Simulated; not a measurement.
Nudged elastic band of CH6Si

System: CH6Si.
Method: RKS B3LYP-D4/def2-SVP.

It belongs to a series of runs on one base structure; here: band between the two ends. Figures and captions count atoms from 1; the log counts them from 0 in places.

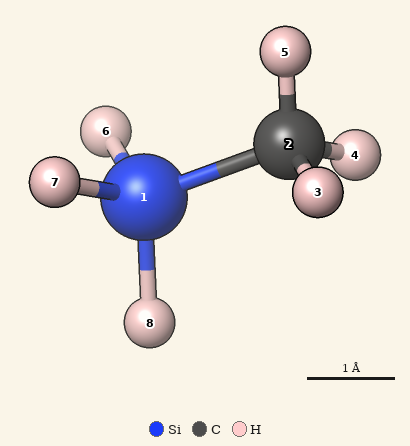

Fig. 1: The starting structure (ball-and-stick view, seen at a tilt; atoms are numbered from 1 in the order of the input).

The input:
```yaml
crystal:
  periodic: [false, false, false]
  atoms:
    - { symbol: Si, position_ang: [0.379215, 0.011138, 0.046324] }
    - { symbol: C, position_ang: [0.872503, -0.01244, 1.866667] }
    - { symbol: H, position_ang: [-0.012979, -0.125769, 2.512179] }
    - { symbol: H, position_ang: [1.557214, -0.849574, 2.076412] }
    - { symbol: H, position_ang: [1.381716, 0.923374, 2.146981] }
    - { symbol: H, position_ang: [1.583966, 0.164162, -0.823376] }
    - { symbol: H, position_ang: [-0.547969, 1.148291, -0.233842] }
    - { symbol: H, position_ang: [-0.311065, -1.259182, -0.329245] }
basis:
  gaussian: { orbitals: def2-SVP }
hamiltonian:
  xc: b3lyp
  dispersion: d4
neb:
  order_check: false
  images: 5
  f_tol: 0.05
  max_iterations: 60
  final_atoms:
    - { symbol: Si, position_ang: [0.11467007, 0.00449363, -0.95744066] }
    - { symbol: C, position_ang: [1.23917359, 0.01006536, 1.7872704] }
    - { symbol: H, position_ang: [0.18382291, -0.22565624, 1.96629581] }
    - { symbol: H, position_ang: [1.87833475, -0.76857667, 2.22514918] }
    - { symbol: H, position_ang: [1.48325375, 0.9964376, 2.20276378] }
    - { symbol: H, position_ang: [1.48287494, 0.03799625, 0.69659295] }
    - { symbol: H, position_ang: [-0.75900247, 1.07589015, -0.29988631] }
    - { symbol: H, position_ang: [-0.72052653, -1.13065006, -0.35864515] }
  initial_path:
    images:
      - { positions_ang: [[0.379215, 0.011138, 0.046324], [0.872503, -0.01244, 1.866667], [-0.012979, -0.125769, 2.512179], [1.557214, -0.849574, 2.076412], [1.381716, 0.923374, 2.146981], [1.583966, 0.164162, -0.823376], [-0.547969, 1.148291, -0.233842], [-0.311065, -1.259182, -0.329245]] }
      - { positions_ang: [[0.25573261, 0.00965069, 0.0289382], [0.96567135, -0.01027465, 1.81768026], [0.04050933, -0.18787752, 2.36787441], [1.67572507, -0.80709707, 2.0824448], [1.38284333, 0.95281429, 2.13024842], [1.60428582, 0.10877098, -0.4572888], [-0.58823454, 1.16662318, -0.32039685], [-0.43393197, -1.2326099, -0.38740044]] }
      - { positions_ang: [[0.13225022, 0.00816338, 0.01155241], [1.0588397, -0.00810929, 1.76869351], [0.09399766, -0.24998604, 2.22356982], [1.79423613, -0.76462014, 2.08847759], [1.38397067, 0.98225458, 2.11351585], [1.62460565, 0.05337997, -0.0912016], [-0.62850008, 1.18495535, -0.40695171], [-0.55679894, -1.20603779, -0.44555587]] }
      - { positions_ang: [[0.00876783, 0.00667606, -0.00583339], [1.15200804, -0.00594394, 1.71970677], [0.14748599, -0.31209456, 2.07926522], [1.9127472, -0.72214321, 2.09451039], [1.385098, 1.01169486, 2.09678327], [1.64492547, -0.00201105, 0.2748856], [-0.66876562, 1.20328753, -0.49350656], [-0.67966591, -1.17946569, -0.50371131]] }
      - { positions_ang: [[0.04406858, 0.00594859, -0.32303581], [1.18106322, -0.00060751, 1.74222798], [0.15959829, -0.28328179, 2.04160875], [1.90127638, -0.73762103, 2.13805665], [1.41781658, 1.00660911, 2.1321101], [1.59090863, 0.01132471, 0.41545472], [-0.69884457, 1.16082174, -0.42896647], [-0.69328611, -1.16319381, -0.45535592]] }
      - { positions_ang: [[0.07936932, 0.00522111, -0.64023824], [1.21011841, 0.00472893, 1.76474919], [0.1717106, -0.25446902, 2.00395228], [1.88980556, -0.75309885, 2.18160291], [1.45053517, 1.00152335, 2.16743694], [1.53689178, 0.02466048, 0.55602383], [-0.72892352, 1.11835594, -0.36442639], [-0.70690632, -1.14692194, -0.40700053]] }
      - { positions_ang: [[0.11467007, 0.00449363, -0.95744066], [1.23917359, 0.01006536, 1.7872704], [0.18382291, -0.22565624, 1.96629581], [1.87833475, -0.76857667, 2.22514918], [1.48325375, 0.9964376, 2.20276378], [1.48287494, 0.03799625, 0.69659295], [-0.75900247, 1.07589015, -0.29988631], [-0.72052653, -1.13065006, -0.35864515]] }
```

Run on 1 thread of Intel Xeon (Granite Rapids), 192 GiB of memory available, shared host.

Launch command:
```bash
dft run input.yaml --threads 1 --pin off --max-ram 2048MiB --backend cpu --events-out ev --progress --plain --runs-dir out
```

Log:
```
Engine: dft, x86_64-unknown-linux-gnu
Functional definition: B3LYP
  parameter a0 = 0.2
  parameter ax = 0.72
  parameter ac = 0.81
  exchange = (1 - a0 - ax)*slater_x + ax*b88_x + a0*exact_x
  correlation = (1 - ac)*vwn_rpa_c + ac*lyp_c
666 factors; integrals over basis functions are off by at most 3.4e-4 eV
mean field evaluation 1: about -9005.4563 eV, gradient 4.2e1 eV
mean field evaluation 2: about -9002.9859 eV, gradient 5.0e1 eV
mean field evaluation 4: about -9009.9235 eV, gradient 3.9e-1 eV
mean field evaluation 8: about -9009.9222 eV, gradient 3.5e-3 eV
mean field -9009.92220174 eV, -331.1085337692 hartree, gradient 3.8e-5 eV, S^2 0.000000; 0 other end points of the search recorded, 0 dependent functions left out
the calculation of the forces begins
reference -9009.92242352 eV, -331.1085419197 hartree; 13, 13 occupied and 49, 49 virtual orbitals, 666 factors
666 factors; integrals over basis functions are off by at most 1.2e-3 eV
mean field evaluation 16: about -9007.7716 eV, gradient 1.7e-1 eV
mean field -9007.77045429 eV, -331.0294585090 hartree, gradient 5.1e-6 eV, S^2 0.000000; 0 other end points of the search recorded, 0 dependent functions left out
[... from here on the field's lines of each further geometry are left out, up to the last ...]
NEB iter   1: max|band force component| = 4.462e0 eV/Å  barrier→ = 4.5339 eV  barrier← = 2.3848 eV  Δτ_max = 0.2000 Å  (155 SCF iters)
NEB iter   2: max|band force component| = 2.562e0 eV/Å  barrier→ = 3.2746 eV  barrier← = 1.1255 eV  Δτ_max = 0.1860 Å  (124 SCF iters)
NEB iter   3: max|band force component| = 1.415e0 eV/Å  barrier→ = 3.0230 eV  barrier← = 0.8739 eV  Δτ_max = 0.0829 Å  (111 SCF iters)
NEB iter   4: max|band force component| = 9.358e-1 eV/Å  barrier→ = 2.9337 eV  barrier← = 0.7846 eV  CI = image 4  Δτ_max = 0.1251 Å  (111 SCF iters)
NEB iter   5: max|band force component| = 1.320e0 eV/Å  barrier→ = 3.1281 eV  barrier← = 0.9791 eV  CI = image 4  Δτ_max = 0.0623 Å  (114 SCF iters)
NEB iter   6: max|band force component| = 3.249e-1 eV/Å  barrier→ = 3.0799 eV  barrier← = 0.9309 eV  CI = image 4  Δτ_max = 0.0307 Å  (106 SCF iters)
NEB iter   7: max|band force component| = 1.404e-1 eV/Å  barrier→ = 3.0726 eV  barrier← = 0.9235 eV  CI = image 4  Δτ_max = 0.0186 Å  (104 SCF iters)
NEB iter   8: max|band force component| = 8.502e-2 eV/Å  barrier→ = 3.0703 eV  barrier← = 0.9212 eV  CI = image 4  Δτ_max = 0.0299 Å  (104 SCF iters)
NEB iter   9: max|band force component| = 5.148e-2 eV/Å  barrier→ = 3.0695 eV  barrier← = 0.9205 eV  CI = image 4  Δτ_max = 0.0180 Å  (105 SCF iters)
the calculation of the forces begins
reference -9007.60988698 eV, -331.0235577692 hartree; 13, 13 occupied and 49, 49 virtual orbitals, 666 factors
666 factors; integrals over basis functions are off by at most 9.5e-4 eV
mean field -9006.84203419 eV, -330.9953396996 hartree, gradient 1.4e-5 eV, S^2 0.000000; 1 other end points of the search recorded, 0 dependent functions left out
the calculation of the forces begins
reference -9006.84225553 eV, -330.9953478338 hartree; 13, 13 occupied and 49, 49 virtual orbitals, 666 factors
NEB iter  10: max|band force component| = 3.355e-2 eV/Å  barrier→ = 3.0691 eV  barrier← = 0.9200 eV  CI = image 4  Δτ_max = 0.0000 Å  (220 SCF iters)
```

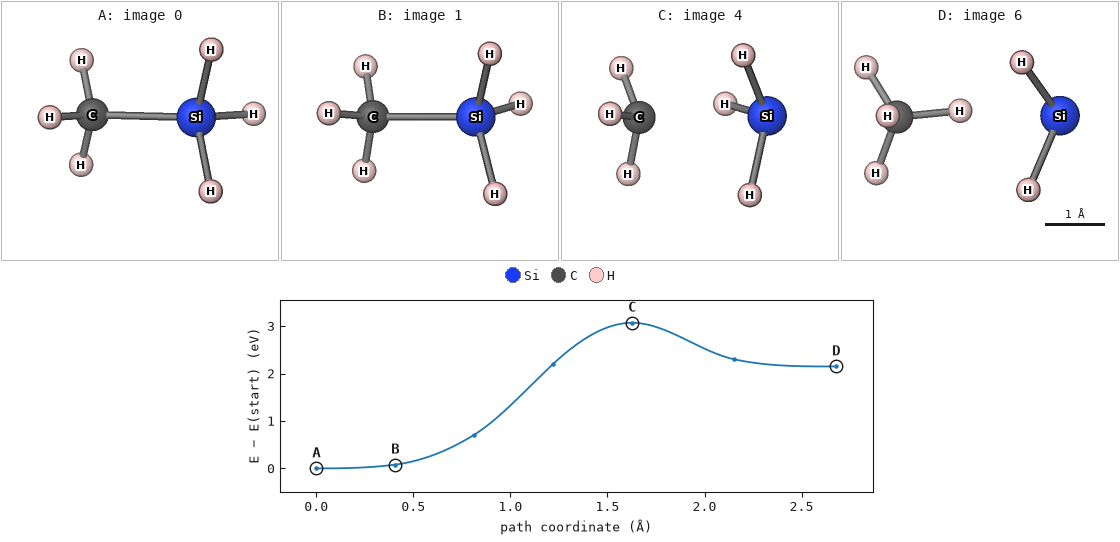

Fig. 2: Images of the last band (counted from 0; ball-and-stick, seen at a tilt) above the energy along the path; the line is a cubic interpolation that uses the forces. The highest image is number 4, 3.069 eV above the start and 0.920 eV above the end (the climbing image); the end lies 2.149 eV above the start. The path is 2.68 Å long. The band converged in 10 iterations.

```
Total energy: -9007.01736275 eV, -331.0017829056 hartree
Atom 0 at     0.263312     0.014503    -0.491926 Å, force     0.022099    -0.001311     0.019078 eV/Å
Atom 1 at     1.006953    -0.000627     1.709169 Å, force     0.004931    -0.024464    -0.032821 eV/Å
Atom 2 at     0.050979    -0.279863     2.163839 Å, force     0.006597     0.013803     0.010004 eV/Å
Atom 3 at     1.783249    -0.733149     1.965774 Å, force    -0.009156    -0.005028     0.003193 eV/Å
Atom 4 at     1.308342     1.016668     1.985237 Å, force    -0.005003     0.001389    -0.002386 eV/Å
Atom 5 at     1.589441    -0.008233     0.245589 Å, force    -0.008902     0.016086     0.004518 eV/Å
Atom 6 at    -0.558178     1.204450    -0.111104 Å, force    -0.007724     0.004821    -0.003535 eV/Å
Atom 7 at    -0.541497    -1.213749    -0.204478 Å, force    -0.002843    -0.005295     0.001950 eV/Å
Dipole moment:     0.051340    -0.005530     0.255244 e Å
this run last wrote the band of iteration 10 to [file]
```

The last band as extended XYZ (Å, eV, eV/Å):
```
8
Properties=species:S:1:pos:R:3:forces:R:3 image=0 energy=-9010.08621
Si    0.3792    0.0111    0.0463   -0.0017   0.0004  -0.0059
C     0.8725   -0.0124    1.8667    0.0001   0.0001  -0.0008
H    -0.0130   -0.1258    2.5122   -0.0012  -0.0002   0.0016
H     1.5572   -0.8496    2.0764    0.0014  -0.0013   0.0023
H     1.3817    0.9234    2.1470    0.0012   0.0012   0.0021
H     1.5840    0.1642   -0.8234   -0.0015  -0.0001   0.0000
H    -0.5480    1.1483   -0.2338    0.0010  -0.0014   0.0003
H    -0.3111   -1.2592   -0.3292    0.0007   0.0013   0.0004
8
Properties=species:S:1:pos:R:3:forces:R:3 image=1 energy=-9010.00664
Si    0.3428    0.0018    0.0474    0.0702  -0.0008   0.1158
C     0.8590   -0.0155    1.8450   -0.0483  -0.0022   0.1209
H     0.0334   -0.2631    2.5231   -0.0133   0.0300   0.2004
H     1.6756   -0.7440    1.9733   -0.0741  -0.0325   0.1023
H     1.2579    0.9818    2.0896   -0.0209  -0.0160   0.1477
H     1.6674    0.0495   -0.6265   -0.1066   0.0376  -0.5293
H    -0.4932    1.2038   -0.2572    0.0812  -0.0313  -0.0937
H    -0.4403   -1.2142   -0.3326    0.1118   0.0151  -0.0642
8
Properties=species:S:1:pos:R:3:forces:R:3 image=2 energy=-9009.37802
Si    0.3053    0.0017   -0.0226    0.2319  -0.0538   1.3682
C     0.8775   -0.0142    1.7696   -0.3784  -0.0380   0.3932
H     0.0312   -0.2774    2.3973   -0.1056   0.0460   0.8622
H     1.7126   -0.7245    1.9198   -0.3033  -0.0057  -0.0473
H     1.2677    0.9925    2.0035   -0.1776  -0.0746   0.1559
H     1.7433    0.0234   -0.2945    0.3067   0.1123  -1.9409
H    -0.5334    1.2226   -0.2106    0.1934  -0.0269  -0.4192
H    -0.5015   -1.2241   -0.3003    0.2328   0.0406  -0.3721
8
Properties=species:S:1:pos:R:3:forces:R:3 image=3 energy=-9007.88423
Si    0.2748    0.0082   -0.2288    0.2232  -0.0752   2.4961
C     0.9314   -0.0071    1.7143   -0.7576  -0.0623   0.0910
H     0.0413   -0.2807    2.2681   -0.1928   0.0159   0.9696
H     1.7528   -0.7240    1.9295   -0.3889   0.0922  -0.2716
H     1.2924    1.0037    1.9800   -0.2247  -0.1251  -0.0181
H     1.7012    0.0036   -0.0003    1.1213   0.1019  -2.2801
H    -0.5571    1.2264   -0.1538    0.0859   0.2106  -0.5083
H    -0.5341   -1.2300   -0.2471    0.1337  -0.1580  -0.4785
8
Properties=species:S:1:pos:R:3:forces:R:3 image=4 energy=-9007.01714
Si    0.2633    0.0145   -0.4919    0.0221  -0.0013   0.0191
C     1.0070   -0.0006    1.7092    0.0049  -0.0245  -0.0328
H     0.0510   -0.2799    2.1638    0.0066   0.0138   0.0100
H     1.7832   -0.7331    1.9658   -0.0092  -0.0050   0.0032
H     1.3083    1.0167    1.9852   -0.0050   0.0014  -0.0024
H     1.5894   -0.0082    0.2456   -0.0089   0.0161   0.0045
H    -0.5582    1.2045   -0.1111   -0.0077   0.0048  -0.0035
H    -0.5415   -1.2137   -0.2045   -0.0028  -0.0053   0.0019
8
Properties=species:S:1:pos:R:3:forces:R:3 image=5 energy=-9007.78635
Si    0.2142    0.0173   -0.7512   -0.1184   0.0068  -0.5448
C     1.1328    0.0032    1.6844    0.2752  -0.0059  -0.0403
H     0.1100   -0.2699    1.9784    0.1478   0.0161  -0.3872
H     1.8349   -0.7374    2.0810    0.1295  -0.0091   0.2136
H     1.3587    1.0192    2.0257    0.1162   0.0090   0.0726
H     1.4497   -0.0152    0.5631   -0.3036  -0.0031   0.6559
H    -0.6020    1.1389   -0.1138   -0.1199  -0.1294   0.0169
H    -0.5956   -1.1560   -0.2054   -0.1268   0.1156   0.0133
8
Properties=species:S:1:pos:R:3:forces:R:3 image=6 energy=-9007.93714
Si    0.1147    0.0045   -0.9574    0.0024  -0.0002  -0.0100
C     1.2392    0.0101    1.7873   -0.0077  -0.0048   0.0126
H     0.1838   -0.2257    1.9663   -0.0041   0.0026  -0.0033
H     1.8783   -0.7686    2.2251    0.0005  -0.0004  -0.0067
H     1.4833    0.9964    2.2028    0.0018   0.0011  -0.0083
H     1.4829    0.0380    0.6966    0.0073   0.0018   0.0038
H    -0.7590    1.0759   -0.2999   -0.0022   0.0057   0.0070
H    -0.7205   -1.1306   -0.3586    0.0021  -0.0058   0.0048
```

Key numbers:

- outcome: converged
- barrier, forward: 3.069 eV
- barrier, backward: 0.920 eV
- wall time: 43 s
- peak memory: 0.13 GiB

Notes:

The order of the saddle point was not checked.
